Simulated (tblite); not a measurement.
# Geometry relaxation, with input and output: C₃H₇BF₃N (part 1 of 2)

System: C₃H₇BF₃N.
Method: GFN2-xTB geometry optimisation, gas phase (tblite 0.8.0).

It belongs to a series of runs on one base structure; here: H on B replaced by F.

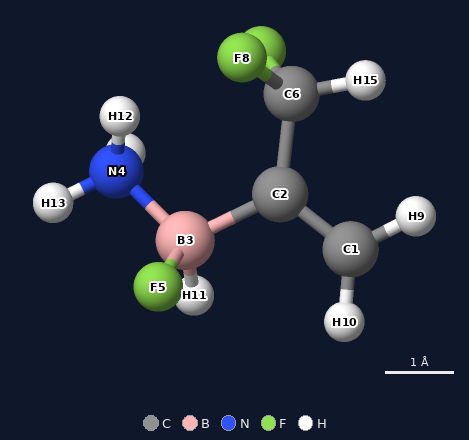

Figure 1. The starting structure (ball-and-stick view, seen at a tilt; atoms are numbered from 1 in the order of the input).

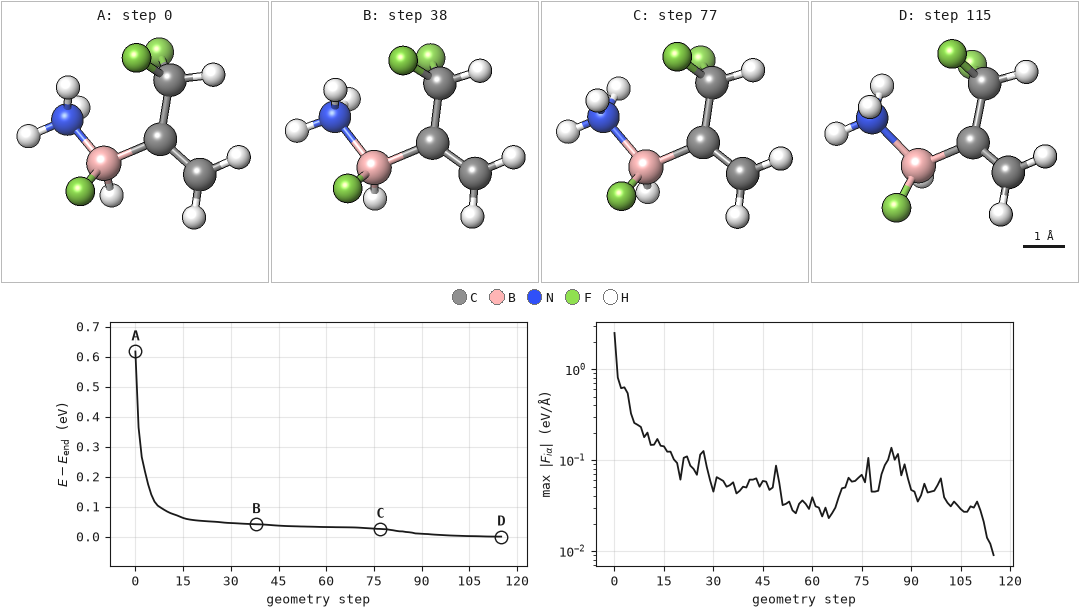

Figure 2. Frames of the relaxation (ball-and-stick view, seen at a tilt) above the curves, on which the letters mark them (steps are counted from 0).

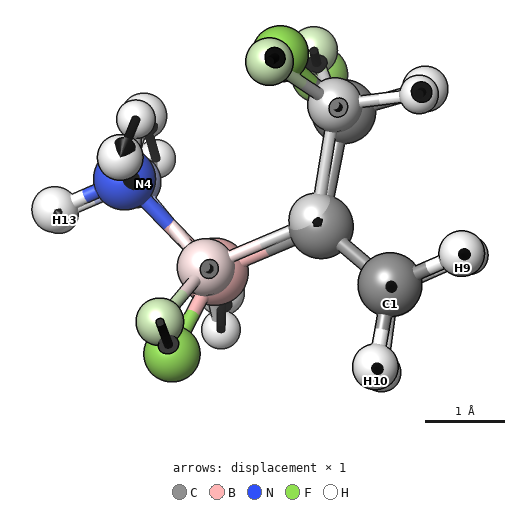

Figure 3. Start (faint) and end (solid) with the displacements as black arrows, at true length (ball-and-stick view, seen at a tilt). The two geometries are laid on each other by the best rigid fit. The atom that moves furthest after the best rigid fit is H14 (0.91 Å). Largest moves by element: H 0.91 Å, F 0.86 Å, C 0.43 Å, B 0.35 Å, N 0.34 Å. Among the contacts that change: B3–N4 1.501 → 1.656 Å, B3–F5 1.464 → 1.388 Å, C2–B3 1.577 → 1.619 Å, N4–H13 1.053 → 1.016 Å. Among the angles that change: N4–B3–F5 111.4° → 102.8°, C1–C2–B3 116.3° → 124.2°, C2–C1–H9 115.3° → 123.2°. The energy falls by 0.617 eV in 115 geometry steps. Largest force component: 2.5 eV/Å at the start, 0.009 eV/Å at the end. (Atoms are counted from 1 in the order of the input.)

The input that produced these results follows, with the program's output.

## The input
```
{"job": {"kind": "relax", "xc": "GFN2-xTB", "basis": "xTB"}, "charge": 0, "multiplicity": 1}
C     -1.659300     0.366400    -1.085600
C     -0.689000     0.051700    -0.233300
B      0.730000     0.672700    -0.530400
N      1.777500    -0.014000     0.297200
F      0.713000     2.114600    -0.279900
C     -0.946200    -0.849700     0.935100
F     -0.157900    -1.994300     0.900800
F     -0.645700    -0.211100     2.137200
H     -2.635500    -0.072000    -0.865400
H     -1.505200     1.018200    -1.930700
H      0.954100     0.479700    -1.702500
H      1.470200    -0.052700     1.287300
H      2.640700     0.584800     0.226500
H      1.984000    -0.963500    -0.086400
H     -2.035000    -1.122900     0.908300
```

The first line tells a small driver script what to run in tblite; the rest is the geometry in Å.

Command:
```bash
OMP_NUM_THREADS=1 python <driver script> task.json out
```

## Output
```
step      E/eV     max force
  0    -771.48931    2.822
  1    -771.74217    1.121
  2    -771.84096    0.679
  3    -771.88846    0.697
  4    -771.93181    0.644
  5    -771.96594    0.431
  6    -771.98929    0.351
  7    -772.00260    0.284
  8    -772.00973    0.238
  9    -772.01640    0.193
 10    -772.02255    0.222
 11    -772.02767    0.193
 12    -772.03153    0.179
 13    -772.03516    0.179
 14    -772.03953    0.199
 15    -772.04385    0.171
 16    -772.04701    0.143
 17    -772.04907    0.139
 18    -772.05060    0.130
 19    -772.05189    0.102
 20    -772.05291    0.090
 21    -772.05374    0.110
 22    -772.05454    0.123
 23    -772.05529    0.112
 24    -772.05593    0.091
 25    -772.05655    0.091
 26    -772.05734    0.117
 27    -772.05842    0.140
 28    -772.05953    0.124
 29    -772.06032    0.074
 30    -772.06082    0.061
 31    -772.06129    0.069
 32    -772.06188    0.084
 33    -772.06254    0.069
 34    -772.06314    0.063
 35    -772.06364    0.062
 36    -772.06409    0.068
 37    -772.06452    0.064
 38    -772.06488    0.048
 39    -772.06522    0.053
 40    -772.06567    0.055
 41    -772.06631    0.084
 42    -772.06714    0.083
 43    -772.06801    0.082
 44    -772.06879    0.061
 45    -772.06946    0.064
 46    -772.07008    0.061
 47    -772.07062    0.064
 48    -772.07106    0.069
 49    -772.07136    0.090
 50    -772.07166    0.060
 51    -772.07193    0.037
 52    -772.07231    0.043
 53    -772.07246    0.040
 54    -772.07276    0.030
 55    -772.07296    0.034
 56    -772.07321    0.042
 57    -772.07351    0.043
 58    -772.07383    0.040
 59    -772.07407    0.035
 60    -772.07421    0.051
 61    -772.07435    0.036
 62    -772.07448    0.034
 63    -772.07471    0.034
 64    -772.07481    0.034
 65    -772.07494    0.027
 66    -772.07505    0.030
 67    -772.07520    0.033
 68    -772.07536    0.052
 69    -772.07563    0.070
 70    -772.07607    0.081
 71    -772.07671    0.080
 72    -772.07741    0.063
 73    -772.07808    0.062
 74    -772.07876    0.065
 75    -772.07949    0.070
 76    -772.08023    0.063
 77    -772.08049    0.111
 78    -772.08121    0.058
 79    -772.08164    0.057
 80    -772.08344    0.059
 81    -772.08490    0.092
 82    -772.08690    0.109
 83    -772.08842    0.115
 84    -772.08874    0.152
 85    -772.09052    0.121
 86    -772.09147    0.132
 87    -772.09287    0.080
 88    -772.09535    0.091
 89    -772.09593    0.076
 90    -772.09658    0.056
 91    -772.09720    0.062
 92    -772.09765    0.047
 93    -772.09867    0.050
 94    -772.09943    0.062
 95    -772.10004    0.057
 96    -772.10060    0.057
 97    -772.10121    0.056
 98    -772.10181    0.054
 99    -772.10233    0.065
100    -772.10273    0.043
101    -772.10308    0.045
102    -772.10342    0.039
103    -772.10381    0.036
104    -772.10417    0.036
105    -772.10439    0.033
106    -772.10452    0.034
107    -772.10468    0.035
108    -772.10492    0.035
109    -772.10525    0.037
110    -772.10559    0.036
111    -772.10582    0.038
112    -772.10594    0.026
113    -772.10600    0.016
114    -772.10604    0.012
115    -772.10606    0.010
```

## Trajectory as extended XYZ (Å, eV, eV/Å), 15 of the 116 frames kept, from step=0 to step=115
```
15
Properties=species:S:1:pos:R:3:forces:R:3 step=0 energy=-771.48931
C    -1.6593    0.3664   -1.0856   -0.7430  -0.8240   0.9210
C    -0.6890    0.0517   -0.2333   -0.0930   0.3170  -0.3540
B     0.7300    0.6727   -0.5304   -1.0120   1.5610  -1.9310
N     1.7775   -0.0140    0.2972    2.5140  -0.3740   1.2270
F     0.7130    2.1146   -0.2799    0.4230  -1.1990   0.1320
C    -0.9462   -0.8497    0.9351   -0.6880   0.2920  -0.1630
F    -0.1579   -1.9943    0.9008   -0.4600   0.7020   0.1930
F    -0.6457   -0.2111    2.1372   -0.1130  -0.7330  -0.7640
H    -2.6355   -0.0720   -0.8654   -0.0650   0.4310  -0.5870
H    -1.5052    1.0182   -1.9307   -0.1100  -0.2230   0.2700
H     0.9541    0.4797   -1.7025    0.3260   0.2810   0.1400
H     1.4702   -0.0527    1.2873    0.3790  -0.1050  -0.5640
H     2.6407    0.5848    0.2265   -0.8350  -0.7960   0.2720
H     1.9840   -0.9635   -0.0864   -0.2510   0.9180   0.6180
H    -2.0350   -1.1229    0.9083    0.7290  -0.2490   0.5900
15
Properties=species:S:1:pos:R:3:forces:R:3 step=8 energy=-772.00973
C    -1.7553    0.3318   -1.0634    0.0290   0.0150  -0.0250
C    -0.7304    0.0637   -0.2666    0.0010  -0.0030  -0.0380
B     0.7227    0.7116   -0.6200   -0.1380   0.0720  -0.0060
N     1.8467   -0.0012    0.3280    0.0580  -0.1100   0.0610
F     0.7972    2.0566   -0.2557    0.0130  -0.1520  -0.0380
C    -0.9768   -0.8296    0.9182    0.0200   0.0180  -0.0830
F    -0.1801   -1.9521    0.8784    0.0190   0.0740  -0.0340
F    -0.6474   -0.2368    2.1065    0.0560  -0.0160  -0.1150
H    -2.7595   -0.0457   -0.9319    0.0490   0.0460   0.0530
H    -1.5688    0.9761   -1.9034   -0.2050  -0.0090  -0.0990
H     1.0437    0.5450   -1.7656    0.0010   0.0540   0.2320
H     1.5251   -0.0504    1.2925   -0.0500   0.1140   0.0360
H     2.6953    0.5558    0.2837    0.0050  -0.0180  -0.0040
H     2.0030   -0.9414   -0.0163    0.0920  -0.0990   0.0170
H    -2.0198   -1.1753    0.9938    0.0510   0.0130   0.0430
15
Properties=species:S:1:pos:R:3:forces:R:3 step=16 energy=-772.04701
C    -1.7898    0.3394   -1.0839   -0.0070  -0.0070   0.0330
C    -0.7462    0.0770   -0.3087    0.0000  -0.0680   0.0040
B     0.7262    0.7005   -0.6074   -0.0760   0.0660  -0.1010
N     1.8536   -0.0269    0.3504    0.0000   0.0000   0.0200
F     0.8064    2.0362   -0.2137    0.0360  -0.1240  -0.0110
C    -0.9680   -0.8153    0.8798    0.0550  -0.0250   0.0610
F    -0.1608   -1.9274    0.8271    0.0270  -0.0380  -0.0950
F    -0.5958   -0.2158    2.0507    0.0260   0.0670   0.0220
H    -2.7835   -0.0378   -0.8921   -0.0070  -0.0290   0.0310
H    -1.6825    0.9651   -1.9518    0.0270   0.0170   0.0110
H     1.0754    0.5532   -1.7373    0.0350   0.0340   0.0210
H     1.5162   -0.0150    1.3115    0.0150   0.0100   0.0050
H     2.6994    0.5338    0.2849   -0.0440   0.0150   0.0250
H     2.0437   -0.9806    0.0549   -0.0940   0.0090   0.0470
H    -1.9988   -1.1785    1.0136    0.0060   0.0710  -0.0720
15
Properties=species:S:1:pos:R:3:forces:R:3 step=25 energy=-772.05655
C    -1.8018    0.3343   -1.0789    0.0200   0.0190  -0.0030
C    -0.7412    0.0731   -0.3277    0.0010  -0.0120   0.0040
B     0.7303    0.6958   -0.6188   -0.0690   0.0450  -0.0380
N     1.8354   -0.0328    0.3642    0.0030   0.0270   0.0000
F     0.8108    2.0227   -0.2072    0.0100   0.0280  -0.0060
C    -0.9461   -0.8124    0.8645    0.0070  -0.0180   0.0190
F    -0.1503   -1.9310    0.7938   -0.0180  -0.0370  -0.0100
F    -0.5562   -0.2112    2.0290    0.0220   0.0000   0.0240
H    -2.7908   -0.0472   -0.8643    0.0350   0.0030  -0.0050
H    -1.7068    0.9628   -1.9457   -0.0210   0.0140  -0.0200
H     1.1025    0.5668   -1.7418    0.0230  -0.0230   0.0040
H     1.5042    0.0113    1.3265   -0.0420   0.0040  -0.0030
H     2.6802    0.5255    0.2884    0.0570  -0.0250  -0.0100
H     2.0078   -0.9968    0.0956   -0.0270   0.0040   0.0270
H    -1.9825   -1.1528    1.0003    0.0000  -0.0300   0.0160
15
Properties=species:S:1:pos:R:3:forces:R:3 step=33 energy=-772.06254
C    -1.8004    0.3372   -1.0749    0.0010  -0.0060   0.0060
C    -0.7330    0.0749   -0.3340    0.0140  -0.0140  -0.0060
B     0.7331    0.7078   -0.6293    0.0290   0.0550  -0.0300
N     1.8190   -0.0203    0.3721    0.0310  -0.0170   0.0430
F     0.8081    2.0400   -0.2305   -0.0070  -0.0280  -0.0050
C    -0.9282   -0.8216    0.8544   -0.0180  -0.0120   0.0240
F    -0.1583   -1.9570    0.7659    0.0260   0.0200  -0.0320
F    -0.5116   -0.2343    2.0182    0.0210  -0.0120   0.0180
H    -2.7809   -0.0565   -0.8515   -0.0330  -0.0090  -0.0040
H    -1.7260    0.9708   -1.9396    0.0200   0.0190  -0.0060
H     1.1287    0.5682   -1.7436   -0.0400  -0.0220  -0.0030
H     1.4706    0.0625    1.3255    0.0120   0.0450   0.0320
H     2.6959    0.4871    0.2963   -0.0010  -0.0170  -0.0160
H     1.9429   -1.0011    0.1387    0.0020   0.0030  -0.0080
H    -1.9645   -1.1498    1.0104   -0.0590  -0.0050  -0.0130
```

Run time: the GFN2-xTB geometry optimisation behind this (15 atoms in its input) took 0.64 s of wall time on one thread of Arm Neoverse V1, with a peak memory of 0.18 GiB. The host was shared with other jobs.
